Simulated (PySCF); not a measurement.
**Two runs on C₄H₆SSeSi**

System: C₄H₆SSeSi.
Method of run A: GIAO PBE0/pcSseg-1 NMR shielding, non-relativistic, gas phase (PySCF 2.14.0).

The geometry comes from this level: GFN2-xTB, MD frame at 250 fs, 600 K. Text and figures count atoms from 1; the logs count them from 0 in places.

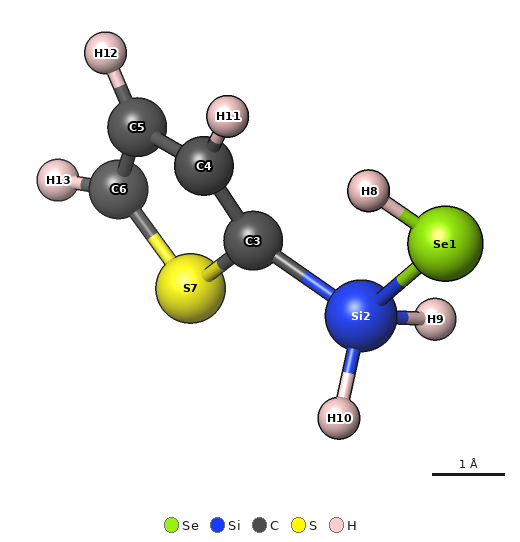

Figure 1. The structure (ball-and-stick view, seen at a tilt; atoms are numbered from 1 in the order of the input). Bond lengths as drawn: C–C 1.32 to 1.46 Å, C–H 1.06 to 1.13 Å, C–S 1.72 to 1.77 Å, C–Si 1.89 Å, H–Se 1.34 Å, H–Si 1.44 to 1.49 Å and Se–Si 2.25 Å.

**Input file, run A**
```
{"job": {"kind": "nmr", "xc": "PBE0", "basis": "pcSseg-1", "pop": false}, "charge": 0, "multiplicity": 1}
Se     2.974700     0.742900    -0.066600
Si     1.591300    -1.028400    -0.000800
C     -0.203000    -0.462100     0.203300
C     -0.892900     0.623900     0.499500
C     -2.321500     0.502600     0.208400
C     -2.753800    -0.811500     0.019800
S     -1.349800    -1.804400     0.105700
H      2.055200     1.515100     0.538000
H      1.893500    -1.580300    -1.291500
H      2.019000    -2.077000     0.963400
H     -0.509000     1.615800     0.499900
H     -3.027800     1.370300     0.083100
H     -3.796000    -1.092900     0.059300
```

The first line tells a small driver script what to run in PySCF; the rest is the geometry in Å.

Command:
```bash
OMP_NUM_THREADS=1 python <driver script> task.json out
```

Hardware: 1 CPU thread, shared host.

**Output (run A)**
```
coarse grid: 55616 points
cycle   1  E = -3244.1812807167  dE =  8.005e-02  |g| = 7.057e-01  |ddm| = 3.751e+00
cycle   2  E = -3244.1743864418  dE =  6.894e-03  |g| = 4.842e-01  |ddm| = 7.431e-01
cycle   3  E = -3244.2006999388  dE = -2.631e-02  |g| = 2.343e-01  |ddm| = 6.599e-01
cycle   4  E = -3244.2159361601  dE = -1.524e-02  |g| = 5.453e-02  |ddm| = 3.179e-01
cycle   5  E = -3244.2165784402  dE = -6.423e-04  |g| = 1.431e-02  |ddm| = 6.636e-02
cycle   6  E = -3244.2166284591  dE = -5.002e-05  |g| = 5.002e-03  |ddm| = 1.809e-02
cycle   7  E = -3244.2166340744  dE = -5.615e-06  |g| = 1.796e-03  |ddm| = 6.020e-03
final grid: 113816 points
cycle   8  E = -3244.2166270877  dE =  2.326e-06  |g| = 3.421e-03  |ddm| = 5.568e-03
cycle   9  E = -3244.2166169562  dE =  1.013e-05  |g| = 6.936e-03  |ddm| = 1.038e-02
cycle  10  E = -3244.2166302946  dE = -1.334e-05  |g| = 3.638e-04  |ddm| = 6.964e-03
cycle  11  E = -3244.2166303300  dE = -3.534e-08  |g| = 5.797e-05  |ddm| = 4.209e-04
cycle  12  E = -3244.2166303307  dE = -7.785e-10  |g| = 1.323e-05  |ddm| = 6.061e-05
converged SCF energy = -3244.2166303307

GIAO shielding tensors (ppm)
atom      isotropic    diamagn.    paramagn.     s11        s22        s33       span
  0 Se    2463.558    3002.943    -539.385   2300.335   2332.048   2758.290    457.955
  1 Si     398.289     878.013    -479.724    348.486    389.685    456.695    108.208
  2 C       49.267     260.346    -211.079    -27.044     30.411    144.435    171.479
  3 C       52.026     250.805    -198.780    -29.624     28.390    157.312    186.936
  4 C       34.341     257.150    -222.809    -54.147     29.141    128.028    182.175
  5 C       39.138     264.446    -225.308    -75.440     39.623    153.230    228.670
  6 S      199.612    1056.232    -856.620    104.475    221.979    272.383    167.908
  7 H       33.770      35.049      -1.279     20.686     28.292     52.331     31.645
  8 H       26.340      27.887      -1.547     20.955     25.708     32.358     11.404
  9 H       25.738      26.597      -0.859     20.475     25.149     31.590     11.114
 10 H       24.713      32.630      -7.916     20.500     24.960     28.680      8.181
 11 H       23.278      29.036      -5.758     19.963     23.724     26.148      6.186
 12 H       23.156      30.120      -6.965     21.074     23.992     24.401      3.327
```

For run B the input was changed thus:
```diff
-Se     2.974700     0.742900    -0.066600
-Si     1.591300    -1.028400    -0.000800
-C     -0.203000    -0.462100     0.203300
-C     -0.892900     0.623900     0.499500
-C     -2.321500     0.502600     0.208400
-C     -2.753800    -0.811500     0.019800
-S     -1.349800    -1.804400     0.105700
-H      2.055200     1.515100     0.538000
-H      1.893500    -1.580300    -1.291500
-H      2.019000    -2.077000     0.963400
-H     -0.509000     1.615800     0.499900
-H     -3.027800     1.370300     0.083100
-H     -3.796000    -1.092900     0.059300
+Se     2.836100    -0.479300     0.819100
+Si     0.879300    -1.587000     0.127600
+C     -0.667600    -0.542900    -0.052600
+C     -1.189900     0.582600     0.465300
+C     -2.539000     0.828800     0.112700
+C     -3.063600    -0.044400    -0.829100
+S     -1.956500    -1.257000    -1.143500
+H      2.257600     0.001200     1.954500
+H      1.370100    -2.043200    -1.151700
+H      0.955800    -2.730900     1.198000
+H     -0.727400     1.206200     1.166800
+H     -2.981900     1.816400     0.204400
+H     -4.067200     0.108700    -1.339700
```

Predict how the results change.

With the same method and basis, run B lies 4.4 kcal/mol lower. The HOMO goes from −7.01 to −6.74 eV. The LUMO goes from −1.21 to −1.33 eV. The dipole moment goes from 2.03 to 2.65 D. Of all shieldings, the largest change is that of Se1, by −191.5 ppm. The number of SCF iterations is the same.

**Output (run B)**
```
coarse grid: 55616 points
cycle   1  E = -3244.1813312602  dE =  2.701e-03  |g| = 7.160e-01  |ddm| = 3.726e+00
cycle   2  E = -3244.1596903735  dE =  2.164e-02  |g| = 5.407e-01  |ddm| = 8.982e-01
cycle   3  E = -3244.2011437128  dE = -4.145e-02  |g| = 2.781e-01  |ddm| = 8.181e-01
cycle   4  E = -3244.2231950411  dE = -2.205e-02  |g| = 4.611e-02  |ddm| = 3.498e-01
cycle   5  E = -3244.2236098084  dE = -4.148e-04  |g| = 1.293e-02  |ddm| = 5.794e-02
cycle   6  E = -3244.2236515457  dE = -4.174e-05  |g| = 4.410e-03  |ddm| = 1.724e-02
cycle   7  E = -3244.2236552471  dE = -3.701e-06  |g| = 2.046e-03  |ddm| = 5.261e-03
final grid: 113816 points
cycle   8  E = -3244.2236657221  dE =  3.545e-06  |g| = 4.111e-03  |ddm| = 5.949e-03
cycle   9  E = -3244.2236491206  dE =  1.660e-05  |g| = 8.708e-03  |ddm| = 1.222e-02
cycle  10  E = -3244.2236704095  dE = -2.129e-05  |g| = 3.017e-04  |ddm| = 8.408e-03
cycle  11  E = -3244.2236704343  dE = -2.482e-08  |g| = 3.037e-05  |ddm| = 3.974e-04
cycle  12  E = -3244.2236704346  dE = -2.269e-10  |g| = 1.098e-05  |ddm| = 4.826e-05
converged SCF energy = -3244.2236704346

GIAO shielding tensors (ppm)
atom      isotropic    diamagn.    paramagn.     s11        s22        s33       span
  0 Se    2272.039    3001.866    -729.827   2113.330   2224.466   2478.321    364.991
  1 Si     398.327     877.097    -478.771    342.991    410.916    441.073     98.082
  2 C       39.968     259.411    -219.442    -25.994     22.500    123.400    149.393
  3 C       47.718     249.237    -201.519    -43.286     23.688    162.753    206.039
  4 C       47.632     256.303    -208.672    -29.584     40.740    131.738    161.323
  5 C       36.304     267.907    -231.604    -75.425     36.667    147.668    223.093
  6 S      178.598    1056.420    -877.821     38.666    193.711    303.419    264.752
  7 H       33.132      33.699      -0.567     21.862     27.602     49.931     28.069
  8 H       26.296      27.411      -1.114     20.518     26.643     31.727     11.209
  9 H       24.082      25.096      -1.015     17.841     24.406     29.999     12.158
 10 H       24.540      33.087      -8.547     20.812     24.190     28.617      7.805
 11 H       24.416      29.997      -5.581     20.409     24.911     27.930      7.521
 12 H       22.547      28.061      -5.514     19.974     23.054     24.613      4.640
```

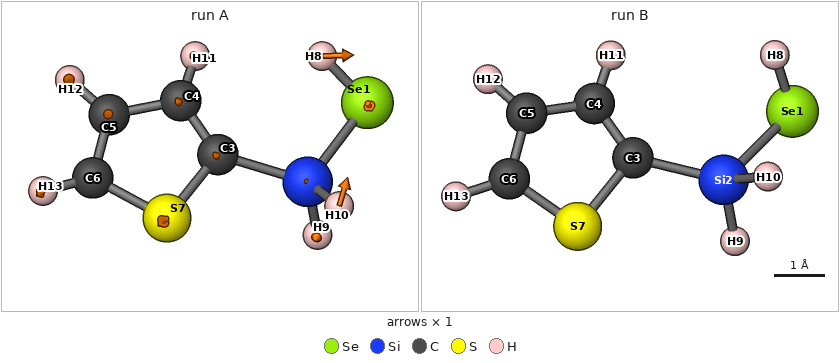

Figure 2. The two input geometries at one scale (ball-and-stick view, seen at a tilt). The orange arrows on the first give the shifts of the atoms after the best rigid fit, at true length. The atom that moves furthest after the best rigid fit is H8 (0.66 Å). By element the largest moves are H 0.66 Å, S 0.40 Å, Se 0.34 Å, C 0.23 Å, Si 0.09 Å. Among the contacts that change: Se1–Si2 2.248 → 2.352 Å, Si2–H10 1.487 → 1.568 Å, C3–S7 1.768 → 1.833 Å, C6–H13 1.080 → 1.136 Å.

**The two runs side by side**

| quantity | run A | run B |
| --- | --- | --- |
| outcome | converged | converged |
| total energy (hartree) | −3244.216630 | −3244.223670 |
| HOMO (eV) | −7.01 | −6.74 |
| LUMO (eV) | −1.21 | −1.33 |
| dipole moment (D) | 2.03 | 2.65 |
| shielding of Se1 (ppm) | 2463.6 | 2272.0 |
| shielding of C3 (ppm) | 49.3 | 40.0 |
| shielding of C4 (ppm) | 52.0 | 47.7 |
| shielding of C5 (ppm) | 34.3 | 47.6 |
| shielding of C6 (ppm) | 39.1 | 36.3 |
| shielding of S7 (ppm) | 199.6 | 178.6 |
| shielding of H10 (ppm) | 25.7 | 24.1 |
| SCF iterations | 12 | 12 |
| basis functions | 187 | 187 |
| wall time (shared host) | 85 s | 63 s |

For both runs: Spin–orbit coupling is left out, which matters for the heavy atoms.

Hardware for the timed runs behind this: one thread of Intel Xeon at 2.5 GHz. The machines were shared with other jobs.
